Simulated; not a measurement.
**Geometry relaxation, with input and output: CH₈FNSi**

CH₈FNSi, computed with RKS BHLYP-D4/cc-pVDZ.

The input holds or restrains some coordinates. It belongs to a series of runs on one base structure; here: pulled along the bonds that form and break, towards end A. Figures and captions count atoms from 1; the log counts them from 0 in places.

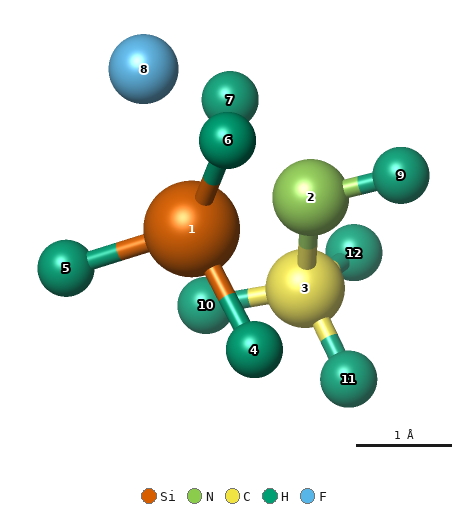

Fig. 1: The starting structure (ball-and-stick view, seen at an oblique angle; atoms are numbered from 1 in the order of the input).

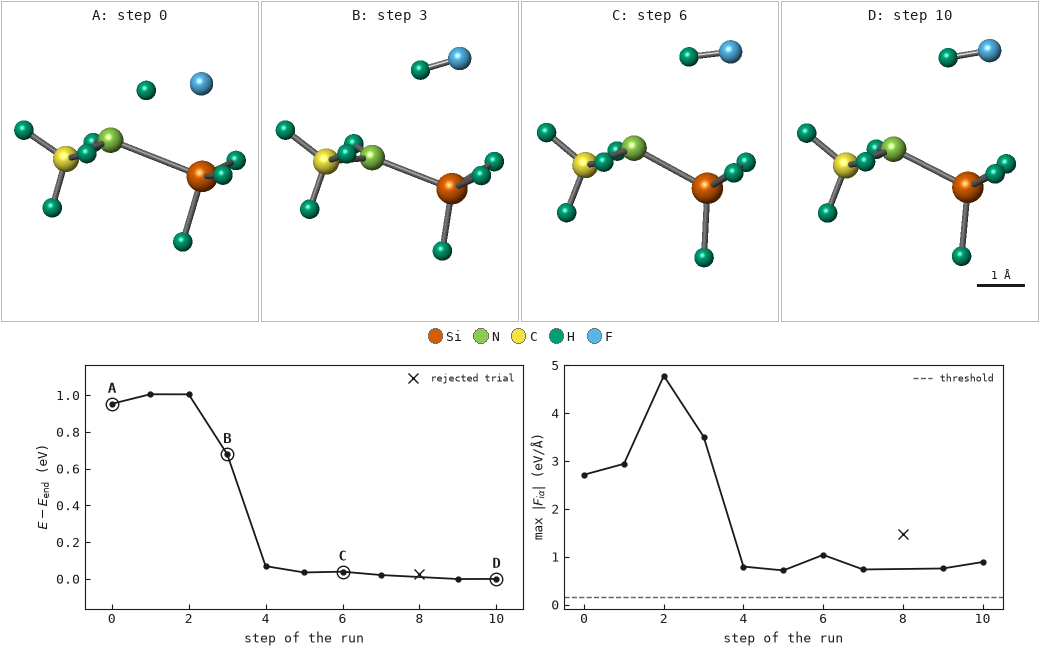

Fig. 2: Frames of the restrained relaxation (ball-and-stick view, seen at a tilt) above the curves, on which the letters mark them (the first geometry is step 0 here and step 1 in the log).

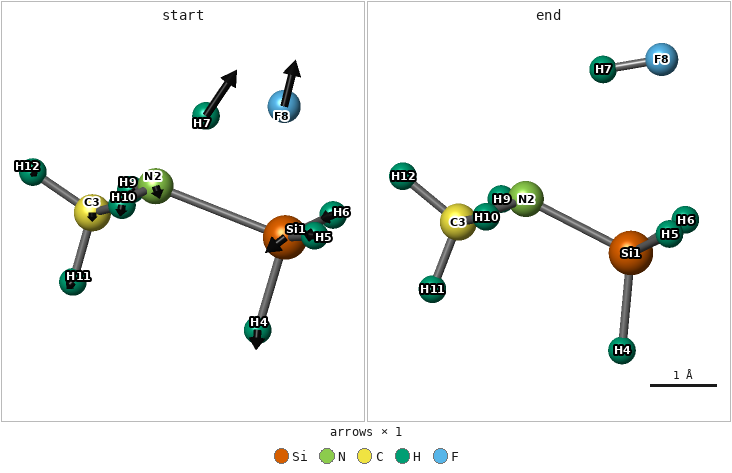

Fig. 3: Before (left) and after (right) the restrained relaxation, at one scale (ball-and-stick view, seen at a tilt). The black arrows give the displacements, at true length. The energy falls by 0.953 eV in 10 geometry steps. Largest force component: 2.7 eV/Å at the start, 0.89 eV/Å at the end. The line search rejected the trial step at point 8 (counted from 0) and went back. The largest move after the best rigid fit is that of H7, 0.85 Å. Largest moves by element: H 0.85 Å, F 0.73 Å, Si 0.39 Å, N 0.20 Å, C 0.14 Å. Among the contacts that change: Si1–N2 2.121 → 1.797 Å, H7–F8 1.207 → 0.907 Å, Si1–H5 1.451 → 1.480 Å, N2–C3 1.441 → 1.454 Å. New bonds form: H7–F8 (1.21 → 0.91 Å). Among the angles that change: N2–Si1–H4 94.4° → 111.4°, H5–Si1–H6 129.3° → 113.1°, H4–Si1–H5 103.8° → 108.3°. (Atoms are counted from 1 in the order of the input.)

The input and output of the run follow.

Input
```yaml
crystal:
  periodic: [false, false, false]
  atoms:
    - { symbol: Si, position_ang: [-0.3878, 0.195, 1.4674] }
    - { symbol: "N", position_ang: [0.2746, -0.5803, -0.392] }
    - { symbol: C, position_ang: [-0.1411, 0.1067, -1.5888] }
    - { symbol: H, position_ang: [-1.823, -0.053, 1.1885] }
    - { symbol: H, position_ang: [-0.2827, 1.6424, 1.4792] }
    - { symbol: H, position_ang: [-0.055, -0.7596, 2.508] }
    - { symbol: H, position_ang: [1.3916, -0.1832, 0.2224] }
    - { symbol: F, position_ang: [1.6053, 0.3196, 1.2984] }
    - { symbol: H, position_ang: [0.1652, -1.5803, -0.4697] }
    - { symbol: H, position_ang: [0.0369, 1.1734, -1.4592] }
    - { symbol: H, position_ang: [-1.209, -0.0429, -1.7918] }
    - { symbol: H, position_ang: [0.4249, -0.2378, -2.4623] }
basis:
  gaussian: { orbitals: cc-pVDZ }
hamiltonian:
  xc: { name: BHLYP }
  dispersion: d4
relax:
  f_tol: 0.15
  max_steps: 25
  restrain:
    - { distance: [0, 7], at: 2.98, k: 30.0 }
    - { distance: [6, 1], at: 2.32, k: 30.0 }
    - { distance: [0, 1], at: 1.82, k: 30.0 }
    - { distance: [6, 7], at: 0.88, k: 30.0 }
```

Run as:
```bash
dft run input.yaml --threads 2 --pin off --max-ram 3072MiB --backend cpu --events-out ev --progress --plain --runs-dir out
```

Log
```
The last accepted step is kept in [file] (removed where the run ends without a failure and the disk answers)
Engine: dft, x86_64-unknown-linux-gnu
Functional definition: BHLYP
  parameter a = 0.5
  exchange = (1 - a)*b88_x + a*exact_x
  correlation = lyp_c
1081 factors; integrals over basis functions are off by at most 3.8e-4 eV
mean field evaluation 1: about -13245.0281 eV, gradient 4.2e1 eV
mean field evaluation 2: about -13245.1658 eV, gradient 4.2e1 eV
mean field evaluation 4: about -13248.4557 eV, gradient 1.9e0 eV
mean field evaluation 8: about -13248.5278 eV, gradient 7.3e-2 eV
mean field evaluation 16: about -13248.5278 eV, gradient 1.7e-5 eV
mean field -13248.52778650 eV, -486.8744159791 hartree, gradient 1.7e-5 eV, S^2 0.000000; 0 other end points of the search recorded, 0 dependent functions left out
the calculation of the forces begins
reference -13248.52795829 eV, -486.8744222925 hartree; 22, 22 occupied and 78, 78 virtual orbitals, 1081 factors
relax step   1: F+E_penalty+E_count = -13248.75597065 eV  Δ(F+E_penalty+E_count) = +0.000e0 eV  max|allowed force component| = 2.715e0 eV/Å  E_restraint = 31.78867894 eV  max|allowed force component, restraints' pulls added| = 2.784e1 eV/Å  Δτ_max = 0.0000 Å  (25 SCF iters, accepted)
  distance Si 0 - F 7 = 2.0041 Å
  distance H 6 - N 1 = 1.3352 Å
  distance Si 0 - N 1 = 2.1207 Å
  distance H 6 - F 7 = 1.2068 Å
these checks for a lower state are left out or cut short: starts, cluster_reference, orbital_swaps, neighbouring_geometries, increment
1081 factors; integrals over basis functions are off by at most 4.8e-4 eV
mean field -13248.47602985 eV, -486.8725139575 hartree, gradient 1.7e-5 eV, S^2 0.000000; 0 other end points of the search recorded, 0 dependent functions left out
[... from here on the field's lines of each further geometry are left out, up to the last ...]
relax step   2: F+E_penalty+E_count = -13248.70396054 eV  Δ(F+E_penalty+E_count) = +5.201e-2 eV  max|allowed force component| = 2.942e0 eV/Å  E_restraint = 14.92630947 eV  max|allowed force component, restraints' pulls added| = 1.874e1 eV/Å  Δτ_max = 0.1948 Å  (35 SCF iters, accepted)
relax step   3: F+E_penalty+E_count = -13248.70431806 eV  Δ(F+E_penalty+E_count) = -3.575e-4 eV  max|allowed force component| = 4.780e0 eV/Å  E_restraint = 4.88951441 eV  max|allowed force component, restraints' pulls added| = 1.269e1 eV/Å  Δτ_max = 0.1947 Å  (29 SCF iters, accepted)
relax step   4: F+E_penalty+E_count = -13249.03006757 eV  Δ(F+E_penalty+E_count) = -3.257e-1 eV  max|allowed force component| = 3.507e0 eV/Å  E_restraint = 0.63255015 eV  max|allowed force component, restraints' pulls added| = 5.499e0 eV/Å  Δτ_max = 0.1950 Å  (31 SCF iters, accepted)
relax step   5: F+E_penalty+E_count = -13249.63965313 eV  Δ(F+E_penalty+E_count) = -6.096e-1 eV  max|allowed force component| = 7.954e-1 eV/Å  E_restraint = 0.03545086 eV  max|allowed force component, restraints' pulls added| = 6.436e-1 eV/Å  Δτ_max = 0.1997 Å  (30 SCF iters, accepted)
relax step   6: F+E_penalty+E_count = -13249.67406706 eV  Δ(F+E_penalty+E_count) = -3.441e-2 eV  max|allowed force component| = 7.155e-1 eV/Å  E_restraint = 0.04286649 eV  max|allowed force component, restraints' pulls added| = 1.252e0 eV/Å  Δτ_max = 0.1952 Å  (29 SCF iters, accepted)
relax step   7: F+E_penalty+E_count = -13249.66978080 eV  Δ(F+E_penalty+E_count) = +4.286e-3 eV  max|allowed force component| = 1.040e0 eV/Å  E_restraint = 0.02110493 eV  max|allowed force component, restraints' pulls added| = 5.822e-1 eV/Å  Δτ_max = 0.2000 Å  (28 SCF iters, accepted)
relax step   8: F+E_penalty+E_count = -13249.68806990 eV  Δ(F+E_penalty+E_count) = -1.829e-2 eV  max|allowed force component| = 7.355e-1 eV/Å  E_restraint = 0.02630093 eV  max|allowed force component, restraints' pulls added| = 6.628e-1 eV/Å  Δτ_max = 0.1999 Å  (29 SCF iters, accepted)
relax step   9: F+E_penalty+E_count = -13249.68014033 eV  Δ(F+E_penalty+E_count) = +7.930e-3 eV  max|allowed force component| = 1.482e0 eV/Å  E_restraint = 0.09070692 eV  max|allowed force component, restraints' pulls added| = 3.388e0 eV/Å  Δτ_max = 0.1956 Å  (28 SCF iters, rejected (line search))
relax step  10: F+E_penalty+E_count = -13249.70977076 eV  Δ(F+E_penalty+E_count) = -2.170e-2 eV  max|allowed force component| = 7.558e-1 eV/Å  E_restraint = 0.02422856 eV  max|allowed force component, restraints' pulls added| = 2.112e-1 eV/Å  Δτ_max = 0.0976 Å  (30 SCF iters, accepted)
the calculation of the forces begins
reference -13249.48796511 eV, -486.9097018924 hartree; 22, 22 occupied and 78, 78 virtual orbitals, 1081 factors
relax step  11: F+E_penalty+E_count = -13249.70934270 eV  Δ(F+E_penalty+E_count) = +4.281e-4 eV  max|allowed force component| = 8.907e-1 eV/Å  E_restraint = 0.02208485 eV  max|allowed force component, restraints' pulls added| = 1.305e-1 eV/Å  Δτ_max = 0.0999 Å  (29 SCF iters, accepted)
  distance Si 0 - F 7 = 2.9856 Å
  distance H 6 - N 1 = 2.3069 Å
  distance Si 0 - N 1 = 1.7967 Å
  distance H 6 - F 7 = 0.9069 Å
1081 factors; integrals over basis functions are off by at most 7.2e-4 eV
mean field evaluation 96: about -13249.4875 eV, gradient 3.6e-1 eV
mean field -13249.48779217 eV, -486.9096955368 hartree, gradient 1.1e-5 eV, S^2 0.000000; 1 other end points of the search recorded, 0 dependent functions left out
the calculation of the forces begins
reference -13249.48796511 eV, -486.9097018924 hartree; 22, 22 occupied and 78, 78 virtual orbitals, 1081 factors
Total energy: -13249.70951564 eV, -486.9178437241 hartree
Atom 0 at    -0.635430     0.082599     1.197002 Å, force     0.157517    -0.385451    -0.589655 eV/Å
Atom 1 at     0.086122    -0.536917    -0.327338 Å, force     0.065705     0.283953     0.760921 eV/Å
Atom 2 at    -0.290182     0.100697    -1.579091 Å, force    -0.008091    -0.028275     0.016455 eV/Å
Atom 3 at    -2.125564    -0.020611     1.176898 Å, force    -0.010867     0.035211    -0.006329 eV/Å
Atom 4 at    -0.269433     1.508786     1.341942 Å, force     0.006717    -0.003891    -0.022076 eV/Å
Atom 5 at    -0.122401    -0.763583     2.297728 Å, force    -0.013296     0.025289     0.000073 eV/Å
Atom 6 at     2.125381    -0.012760     0.615127 Å, force    -0.549607    -0.388596    -0.890742 eV/Å
Atom 7 at     2.331122     0.324712     1.431372 Å, force     0.359271     0.324038     0.748012 eV/Å
Atom 8 at     0.032715    -1.546018    -0.398467 Å, force     0.002830     0.084421     0.016921 eV/Å
Atom 9 at    -0.151812     1.181267    -1.484597 Å, force    -0.015293     0.028472    -0.041829 eV/Å
Atom 10 at    -1.334432    -0.078927    -1.873669 Å, force     0.012592     0.022465    -0.013252 eV/Å
Atom 11 at     0.353814    -0.239246    -2.396807 Å, force    -0.007478     0.002366     0.021501 eV/Å
Dipole moment:    -0.217333    -0.224463    -0.449012 e Å
```

Trajectory as extended XYZ (Å, eV, eV/Å), 11 frames, from step=1 to step=11
```
12
Properties=species:S:1:pos:R:3:forces:R:3 step=1 energy=-13248.75597
Si   -0.3878    0.1950    1.4674    0.8273  -1.1358  -2.4633
N     0.2746   -0.5803   -0.3920    1.3244   1.2769   2.7149
C    -0.1411    0.1067   -1.5888   -0.2347  -0.0515  -0.2413
H    -1.8230   -0.0530    1.1885   -0.4450  -0.0267  -0.0042
H    -0.2827    1.6424    1.4792   -0.1072   0.5322   0.2554
H    -0.0550   -0.7596    2.5080   -0.0608  -0.1620   0.6118
H     1.3916   -0.1832    0.2224   -1.7330  -0.4174  -0.3057
F     1.6053    0.3196    1.2984    0.4644  -0.1429  -0.4982
H     0.1652   -1.5803   -0.4697   -0.0523  -0.1442   0.0475
H     0.0369    1.1734   -1.4592    0.0025   0.1381  -0.1033
H    -1.2090   -0.0429   -1.7918    0.0348   0.0714  -0.0273
H     0.4249   -0.2378   -2.4623   -0.0204   0.0617   0.0136
12
Properties=species:S:1:pos:R:3:forces:R:3 step=2 energy=-13248.70396
Si   -0.5031    0.1560    1.4093    2.2743  -0.8755  -2.2106
N     0.1306   -0.5883   -0.3719    1.9491   1.2111   2.9416
C    -0.1533    0.1073   -1.5950   -0.8878  -0.0247   0.1286
H    -1.8592   -0.0588    1.1821   -2.3266  -0.1854   0.0045
H    -0.2890    1.6346    1.4796    0.0024  -0.4404   0.0364
H    -0.0626   -0.7556    2.5048   -0.0960   0.3174  -0.1915
H     1.5368   -0.1220    0.3243   -0.4074   0.7300   1.9434
F     1.7961    0.3216    1.2591    0.0948  -0.9408  -2.2034
H     0.1552   -1.5900   -0.4738   -0.3674  -0.1423   0.1222
H     0.0359    1.1738   -1.4597   -0.0009   0.0802  -0.1012
H    -1.2133   -0.0393   -1.7990   -0.3108   0.3656  -0.6888
H     0.4259   -0.2393   -2.4597    0.0765  -0.0951   0.2188
12
Properties=species:S:1:pos:R:3:forces:R:3 step=3 energy=-13248.70432
Si   -0.6107    0.1163    1.3494    4.7803  -0.3552  -1.5236
N     0.0020   -0.5973   -0.3515    1.7764   0.6543   2.7110
C    -0.1685    0.1073   -1.5928   -0.9873   0.0512   0.1973
H    -1.9096   -0.0629    1.1825   -4.3840  -0.3502  -0.0105
H    -0.2880    1.6190    1.4775   -0.1987  -1.1019  -0.1678
H    -0.0642   -0.7470    2.4940   -0.3865   0.5553  -0.7653
H     1.6929   -0.0617    0.4239   -0.7807  -0.6048  -1.0489
F     1.9554    0.3180    1.2133    0.9672   0.5573   0.9692
H     0.1486   -1.5925   -0.4701   -0.3363   0.1939   0.2949
H     0.0356    1.1740   -1.4602   -0.0237   0.0224  -0.0556
H    -1.2204   -0.0318   -1.8136   -0.4850   0.5589  -1.0955
H     0.4266   -0.2415   -2.4525    0.0582  -0.1813   0.4947
12
Properties=species:S:1:pos:R:3:forces:R:3 step=4 energy=-13249.03007
Si   -0.6668    0.0782    1.2892    3.5075  -0.1344  -0.7932
N    -0.0993   -0.6101   -0.3251    1.7746   0.5664   1.5473
C    -0.1973    0.1063   -1.5817   -0.7380   0.0520   0.1327
H    -2.0185   -0.0659    1.1949   -3.0398  -0.1001   0.2753
H    -0.2956    1.5743    1.4662   -0.2606  -1.1220  -0.3385
H    -0.0788   -0.7290    2.4611   -0.4416   0.4059  -0.8595
H     1.8488   -0.0249    0.4682   -1.1032  -1.0372  -1.9951
F     2.1489    0.3421    1.2199    1.0749   0.9654   1.8779
H     0.1390   -1.5848   -0.4520   -0.2558   0.1662   0.3822
H     0.0327    1.1718   -1.4585   -0.0881  -0.0712   0.0562
H    -1.2398   -0.0089   -1.8569   -0.3777   0.5374  -0.9817
H     0.4266   -0.2491   -2.4252   -0.0520  -0.2283   0.6964
12
Properties=species:S:1:pos:R:3:forces:R:3 step=5 energy=-13249.63965
Si   -0.7007    0.0408    1.2517    0.6052  -0.2549  -0.7954
N    -0.0593   -0.5869   -0.2916    0.4811   0.6447   0.3607
C    -0.2474    0.1119   -1.5601    0.0763  -0.2198   0.1045
H    -2.1674   -0.0098    1.3157   -0.4492  -0.0636   0.0186
H    -0.3029    1.4649    1.3448   -0.0110  -0.0045   0.0064
H    -0.1361   -0.7767    2.3473   -0.0125  -0.0444  -0.0063
H     2.0424    0.0040    0.4671   -0.5482  -0.3050  -0.5609
F     2.2727    0.3897    1.2584    0.3892   0.2667   0.5211
H     0.1411   -1.5673   -0.4053   -0.2706  -0.0249   0.1277
H     0.0103    1.1726   -1.4568   -0.0986  -0.0381   0.0879
H    -1.2778    0.0456   -1.9350    0.0268   0.0443  -0.0909
H     0.4249   -0.2889   -2.3360   -0.1886  -0.0004   0.2266
12
Properties=species:S:1:pos:R:3:forces:R:3 step=6 energy=-13249.67407
Si   -0.6306    0.0462    1.2199   -0.3273  -0.5076  -0.7155
N    -0.0148   -0.5932   -0.3346    0.3985   0.2727   0.6615
C    -0.2749    0.0992   -1.5877    0.0965  -0.0650  -0.0130
H    -2.1264   -0.0163    1.2956    0.0790   0.0259  -0.0115
H    -0.2393    1.4661    1.3182    0.0728   0.0442  -0.0252
H    -0.0873   -0.7962    2.3033    0.0690  -0.0186   0.0268
H     1.9757    0.0984    0.6244   -0.1598  -0.1270  -0.0971
F     2.3339    0.4073    1.4159    0.0368  -0.0265  -0.1430
H     0.0342   -1.6018   -0.4562   -0.1603   0.3977   0.2109
H    -0.0038    1.1561   -1.4888   -0.0523  -0.0265   0.0022
H    -1.3208    0.0530   -1.9261    0.0241  -0.0288   0.0479
H     0.3538   -0.3187   -2.3838   -0.0769   0.0594   0.0562
12
Properties=species:S:1:pos:R:3:forces:R:3 step=7 energy=-13249.66978
Si   -0.6559    0.0505    1.1976    0.5292   0.2529  -0.4453
N     0.1098   -0.5093   -0.3285   -0.4598  -0.1543   0.6040
C    -0.2836    0.1015   -1.5945   -0.1218   0.3615   0.1892
H    -2.1505   -0.0038    1.2293    0.0654  -0.1359  -0.1158
H    -0.2505    1.4674    1.3262   -0.1172   0.0725   0.0783
H    -0.0877   -0.7710    2.2920   -0.1461  -0.0704  -0.0556
H     2.1443   -0.0091    0.6308   -0.5646  -0.4351  -1.0401
F     2.3059    0.3333    1.4518    0.4098   0.3875   0.9254
H    -0.0055   -1.5155   -0.3900    0.1913   0.0080  -0.0965
H    -0.1609    1.1936   -1.5242    0.0133  -0.2400  -0.0301
H    -1.3293   -0.0860   -1.8925    0.1340  -0.0302   0.0845
H     0.3637   -0.2518   -2.3979    0.0665  -0.0167  -0.0979
12
Properties=species:S:1:pos:R:3:forces:R:3 step=8 energy=-13249.68807
Si   -0.6397    0.0588    1.2153    0.0443  -0.3559  -0.7355
N     0.0927   -0.5687   -0.3008    0.0204   0.4834   0.6190
C    -0.2711    0.0934   -1.5439   -0.0766  -0.1088   0.0026
H    -2.1334    0.0143    1.1202    0.0352   0.0216   0.0656
H    -0.2392    1.4752    1.3553    0.0368   0.0054   0.0388
H    -0.2097   -0.8008    2.3398    0.0307   0.0289  -0.0090
H     2.1416    0.1418    0.4997   -0.4517  -0.2880  -0.4030
F     2.3275    0.2966    1.3810    0.2721   0.1532   0.3737
H     0.0025   -1.5709   -0.3968    0.0626  -0.0152   0.0789
H    -0.1189    1.1679   -1.4596    0.0472   0.2027   0.1055
H    -1.3126   -0.0604   -1.8467   -0.1554  -0.0272  -0.0163
H     0.3604   -0.2473   -2.3634    0.1345  -0.1002  -0.1202
12
Properties=species:S:1:pos:R:3:forces:R:3 step=9 energy=-13249.68014 accepted=F
Si   -0.6347    0.0576    1.2052    0.1592  -0.1191  -0.6527
N     0.0887   -0.5508   -0.3240    0.0391   0.3034   0.7692
C    -0.2845    0.0991   -1.5711   -0.0309   0.0786   0.0392
H    -2.1275    0.0048    1.1623   -0.0005  -0.0247   0.0045
H    -0.2332    1.4745    1.3522   -0.0270  -0.0203   0.0193
H    -0.1584   -0.7976    2.3147    0.0144  -0.0177  -0.0285
H     2.1387   -0.0288    0.5952   -0.0737   0.7797   1.3410
F     2.3192    0.4244    1.4141   -0.1498  -0.8517  -1.4823
H     0.0063   -1.5538   -0.4096    0.0221  -0.0810   0.0153
H    -0.1340    1.1788   -1.4831    0.0217   0.0135   0.0220
H    -1.3306   -0.0602   -1.8667   -0.0311  -0.0251   0.0134
H     0.3500   -0.2479   -2.3891    0.0565  -0.0356  -0.0604
12
Properties=species:S:1:pos:R:3:forces:R:3 step=10 energy=-13249.70977
Si   -0.6394    0.0679    1.2107    0.1408  -0.2863  -0.6553
N     0.0832   -0.5374   -0.3184    0.0840   0.4313   0.7313
C    -0.2871    0.0943   -1.5759   -0.0197  -0.0671   0.0101
H    -2.1324    0.0282    1.1599   -0.0010   0.0067   0.0040
H    -0.2263    1.4770    1.3941    0.0003  -0.0046  -0.0084
H    -0.1783   -0.8177    2.3029    0.0062   0.0118  -0.0103
H     2.1220    0.0756    0.5687   -0.5269  -0.3296  -0.7558
F     2.3278    0.3283    1.4172    0.3388   0.2266   0.6521
H     0.0487   -1.5448   -0.3923    0.0017  -0.0032   0.0130
H    -0.1332    1.1756   -1.5125   -0.0042   0.0007   0.0517
H    -1.3329   -0.0758   -1.8662   -0.0335   0.0209  -0.0212
H     0.3479   -0.2714   -2.3881    0.0136  -0.0070  -0.0112
12
Properties=species:S:1:pos:R:3:forces:R:3 step=11 energy=-13249.70934
Si   -0.6354    0.0826    1.1970    0.1575  -0.3855  -0.5897
N     0.0861   -0.5369   -0.3273    0.0657   0.2840   0.7609
C    -0.2902    0.1007   -1.5791   -0.0081  -0.0283   0.0165
H    -2.1256   -0.0206    1.1769   -0.0109   0.0352  -0.0063
H    -0.2694    1.5088    1.3419    0.0067  -0.0039  -0.0221
H    -0.1224   -0.7636    2.2977   -0.0133   0.0253   0.0001
H     2.1254   -0.0128    0.6151   -0.5496  -0.3886  -0.8907
F     2.3311    0.3247    1.4314    0.3593   0.3240   0.7480
H     0.0327   -1.5460   -0.3985    0.0028   0.0844   0.0169
H    -0.1518    1.1813   -1.4846   -0.0153   0.0285  -0.0418
H    -1.3344   -0.0789   -1.8737    0.0126   0.0225  -0.0133
H     0.3538   -0.2392   -2.3968   -0.0075   0.0024   0.0215
```

Results in brief

```tsv
quantity	value
outcome	converged under the restraints of the input
total energy	−13249.7095 eV
mean-field energy	−13249.4880 eV
largest force (length of the vector) at the end, held atoms and coordinates included	1.116 eV/Å
hardware	2 threads of AMD EPYC (Zen 5), 16 GiB of memory available, shared host
wall time	12 s (CPU time 23 s)
peak memory	0.22 GiB
```
